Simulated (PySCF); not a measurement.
# NiB (doublet): what the fields show

```xyz
2

Ni    0.0000    0.0000   -0.2644
B     0.0000    0.0000    1.3916
```

Level of theory: PBE0/x2c-TZVPPall, spin-free X2C-1e, Gaussian nucleus, at a bond length of 1.656 Å (PySCF 2.14.0).

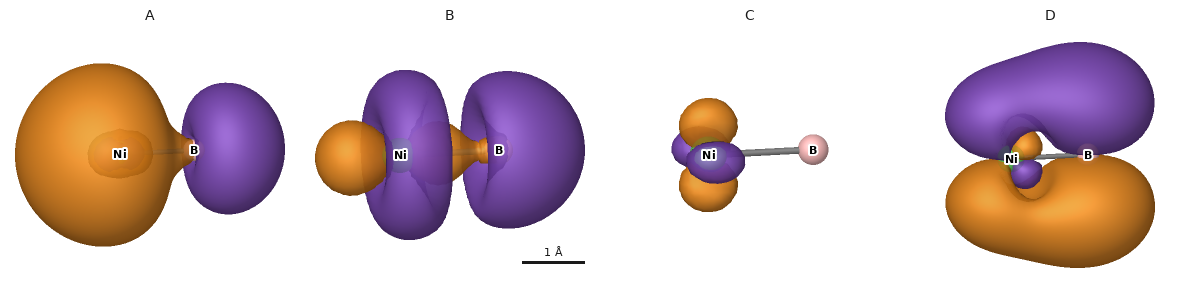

Figure 1. Four frontier β-spin orbitals, each drawn at the value that holds 80 % of its norm (orange and purple are the two phases), in no order; of a degenerate pair one member is drawn.

> Name the orbitals and rank them from lowest to highest energy.

Orbital B: σ, occupied in this spin, −7.09 eV; mainly on Ni (65 %).
Orbital C: δ, occupied in this spin, −6.68 eV; almost wholly on Ni.
Orbital A: σ, empty in this spin, −2.57 eV; shared between the atoms (Ni 50 %, B 50 %).
Orbital D: π, empty in this spin, −1.54 eV; mainly on B (75 %).

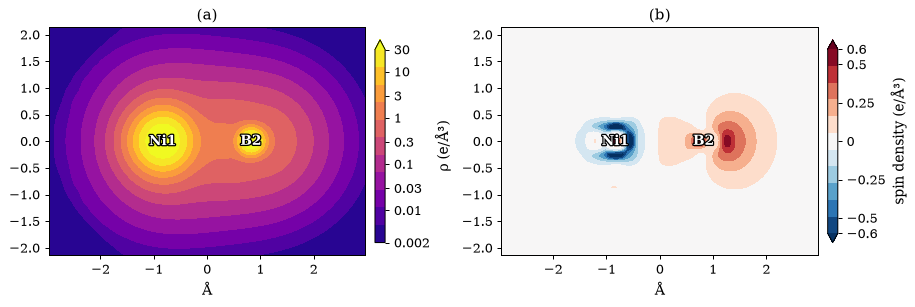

Figure 2. (a) electron density; (b) spin density (α minus β) on a plane that holds the molecular axis.

> What do the fields say about this system?

- Atoms in the plane: Ni and B.
- Ni–B (1.66 Å): the density is about 1.4 e/Å³ at the midpoint, with its minimum of 1.1 e/Å³ about 1.0 Å from Ni.
- The unpaired spin (1 electron) lies mostly on B2 (about 0.7) and Ni1 (about 0.3), in electrons by Hirshfeld's partition.

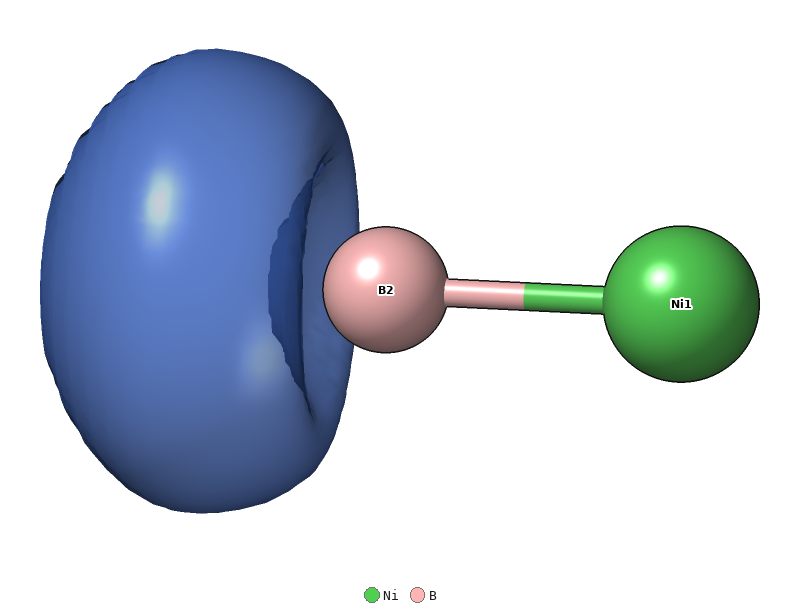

Figure 3. Isosurface of the electron localisation function at 0.85 (blue), seen from one side. Core shells and regions of very low density are left out.

> Describe the localisation domains.

The ELF exceeds this value in one lobe on B, pointing away from the bonds (non-bonding electrons). Profiles from the grid: Ni–B (1.66 Å): the ELF peaks at about 0.60 in the valence shell of B, 0.7 Å from its nucleus, and is about 0.40 at the midpoint.
